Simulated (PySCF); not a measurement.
## C₅H₁₁Ga: NMR shielding calculation

C₅H₁₁Ga, SMILES [CH3][Ga]1[CH2]CC[CH2]1, computed with GIAO PBE0/pcSseg-1 NMR shielding, non-relativistic, gas phase (PySCF 2.14.0).

The geometry comes from this level: GFN2-xTB. Figures and captions count atoms from 1; the log counts them from 0 in places.

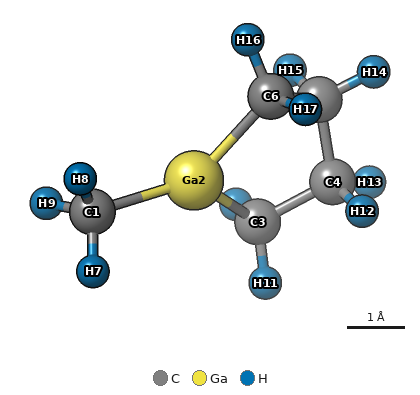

Figure 1. The input geometry (ball-and-stick view, seen at a tilt; atoms are numbered from 1 in the order of the input). Sticks mark near contacts.

Summary:

| quantity | value |
| --- | --- |
| outcome | converged |
| total energy | −2121.273620 hartree |
| HOMO | −6.67 eV |
| LUMO | −0.86 eV |
| dipole moment | 0.59 D |
| isotropic shielding, C | 153.3 to 183.2 ppm |
| isotropic shielding, Ga | 1005.1 ppm |
| isotropic shielding, H | 29.2 to 31.3 ppm |
| hardware | 1 CPU thread, shared host |
| wall time | 22 s |
| peak memory | 0.82 GiB |

Settings chosen away from the usual ones: PBE0/pcSseg-1. Spin–orbit coupling is left out, which matters for the heavy atoms.

Input:
```
{"job": {"kind": "nmr", "xc": "PBE0", "basis": "pcSseg-1", "pop": true}, "charge": 0, "multiplicity": 1}
C      3.028011    -0.285666     0.240680
Ga     0.987283    -0.088723     0.083387
C     -0.561825    -1.449921    -0.022834
C     -1.688424    -0.523570    -0.499119
C     -1.624439     0.836653     0.224378
C     -0.283750     1.534980    -0.037211
H      3.417407    -0.930993    -0.551149
H      3.518934     0.687903     0.163395
H      3.304845    -0.732266     1.199490
H     -0.817395    -1.875142     0.954859
H     -0.429046    -2.290385    -0.710282
H     -1.581681    -0.344760    -1.574672
H     -2.671478    -0.972789    -0.330478
H     -2.465906     1.455680    -0.100256
H     -1.735808     0.656127     1.299086
H     -0.115061     2.340549     0.683716
H     -0.288665     1.994352    -1.032900
```

The first line tells a small driver script what to run in PySCF; the rest is the geometry in Å.

Command:
```bash
OMP_NUM_THREADS=1 python <driver script> task.json out
```

The program's output:
```
coarse grid: 60512 points
cycle   1  E = -2121.1364187683  dE = -2.479e-01  |g| = 1.067e+00  |ddm| = 3.664e+00
cycle   2  E = -2121.0407641991  dE =  9.565e-02  |g| = 1.297e+00  |ddm| = 1.427e+00
cycle   3  E = -2121.2725580081  dE = -2.318e-01  |g| = 7.922e-02  |ddm| = 8.957e-01
cycle   4  E = -2121.2732371928  dE = -6.792e-04  |g| = 3.957e-02  |ddm| = 8.172e-02
cycle   5  E = -2121.2736557265  dE = -4.185e-04  |g| = 5.114e-03  |ddm| = 3.561e-02
cycle   6  E = -2121.2736617801  dE = -6.054e-06  |g| = 1.828e-03  |ddm| = 6.380e-03
final grid: 128424 points
cycle   7  E = -2121.2736192837  dE =  3.572e-07  |g| = 2.294e-03  |ddm| = 3.709e-03
cycle   8  E = -2121.2736184266  dE =  8.571e-07  |g| = 2.982e-03  |ddm| = 4.287e-03
cycle   9  E = -2121.2736204572  dE = -2.031e-06  |g| = 2.020e-04  |ddm| = 2.471e-03
cycle  10  E = -2121.2736204677  dE = -1.050e-08  |g| = 1.752e-05  |ddm| = 1.708e-04
cycle  11  E = -2121.2736204678  dE = -6.639e-11  |g| = 1.935e-06  |ddm| = 1.777e-05
```

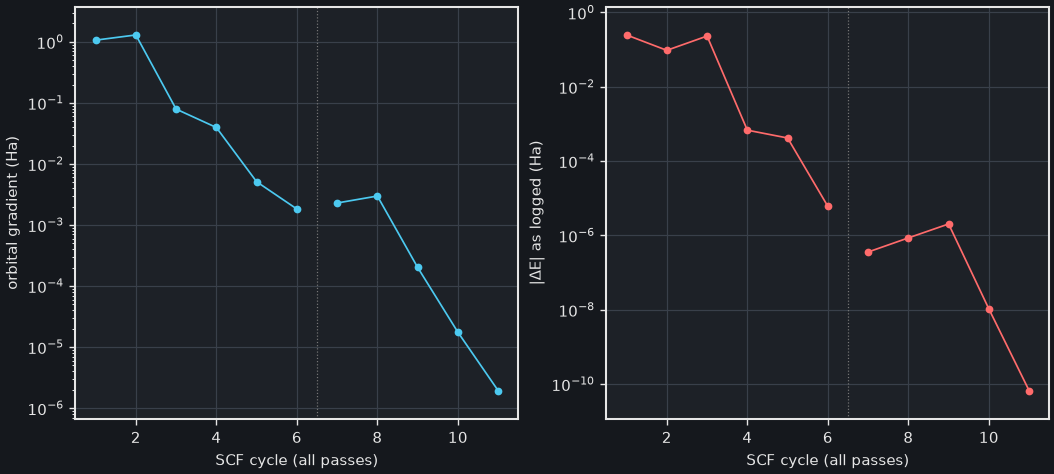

Figure 2. Convergence of the self-consistent field: orbital gradient and size of the energy change against the SCF cycle. The dotted line marks the change from a coarse to the final integration grid. The first 6 cycles use a coarse grid, the final grid takes over at cycle 7, and the field converges after 11 cycles in all.

```
converged SCF energy = -2121.2736204678

GIAO shielding tensors (ppm)
atom      isotropic    diamagn.    paramagn.     s11        s22        s33       span
  0 C      183.211     251.800     -68.589    163.291    192.011    194.330     31.040
  1 Ga    1005.087    2637.474   -1632.387    874.514    942.336   1198.413    323.899
  2 C      165.842     251.726     -85.884    151.442    160.407    185.676     34.235
  3 C      153.301     247.790     -94.489    139.862    152.031    168.010     28.148
  4 C      153.374     247.768     -94.394    140.058    152.129    167.936     27.878
  5 C      165.537     251.737     -86.200    151.457    160.157    184.995     33.538
  6 H       31.054      29.263       1.791     26.399     28.293     38.469     12.070
  7 H       30.620      29.381       1.239     25.652     28.583     37.625     11.973
  8 H       31.128      29.174       1.954     26.733     28.074     38.577     11.845
  9 H       31.279      31.116       0.163     26.149     28.689     39.000     12.851
 10 H       30.469      30.897      -0.427     25.679     28.541     37.189     11.510
 11 H       30.663      31.316      -0.652     25.992     28.586     37.412     11.419
 12 H       29.180      29.742      -0.562     23.455     27.750     36.334     12.879
 13 H       29.184      29.716      -0.532     23.472     27.754     36.326     12.854
 14 H       30.661      31.306      -0.645     25.974     28.605     37.403     11.428
 15 H       30.443      30.846      -0.403     25.660     28.511     37.159     11.499
 16 H       31.227      31.053       0.174     26.113     28.638     38.931     12.818
```

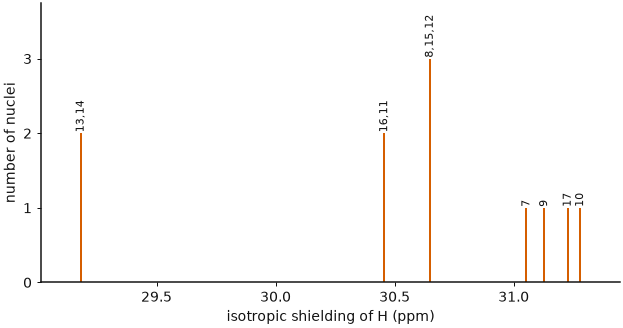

Figure 3. Isotropic shieldings of the hydrogen nuclei in this fixed geometry, labelled by atom number; shielding grows to the right, so chemical shift grows to the left. The least shielded is H13 (29.2 ppm), the most shielded H10 (31.3 ppm).

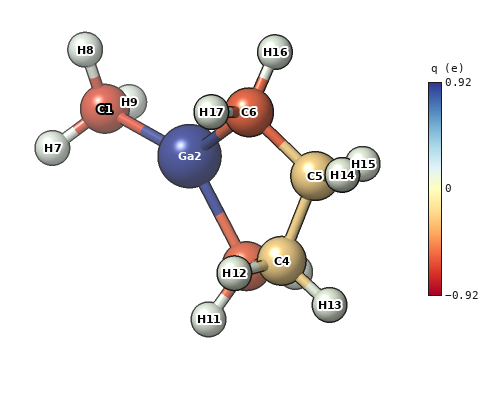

Figure 4. Mulliken charges, as the colour of each atom (ball-and-stick view, seen at a tilt; atoms are numbered from 1 in the order of the input). By element: C −0.66 to −0.21, Ga +0.88 and H +0.11 to +0.14 e.

Hardware: one thread of Arm Neoverse V2. The machine was shared with other jobs.
